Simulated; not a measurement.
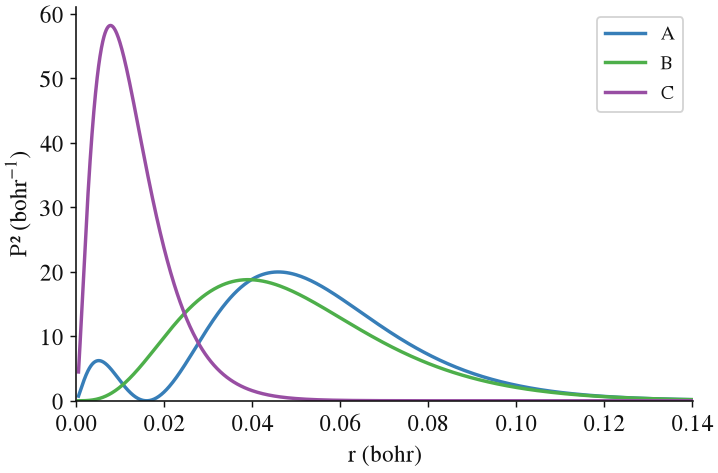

System: Pu⁸⁸⁺ (Z = 94, 6 electrons), configuration [He] 2s2 2p2 (high spin). Method: scalar-relativistic Kohn-Sham, r2SCAN, spin-polarised, spherical densities, finite nucleus; computed with the in-house radial solver.

```
Z 94
configuration [He] 2s2 2p2 3s0 3p0
relativity scalar-relativistic
functional r2scan,r2scan
spin polarised
nucleus finite rms 5.8948 fm
c 137.035999084
```

The plot shows the radial probability densities P² of 2p up, 2s up and 1s up.

Q: Which curve belongs to which orbital?

Answer: A is 2s up; B is 2p up; C is 1s up. 1s up: outer maximum at 0.00781 bohr, ⟨r⟩ = 0.0132 bohr, 0 nodes, eigenvalue −133.8 keV; 2p up: outer maximum at 0.0391 bohr, ⟨r⟩ = 0.0500 bohr, 0 nodes, eigenvalue −29.34 keV; 2s up: outer maximum at 0.0459 bohr, ⟨r⟩ = 0.0540 bohr, 1 node, eigenvalue −33.28 keV.

Timing: the run behind this needed 0.06 s (wall time) on one thread (processor not recorded).
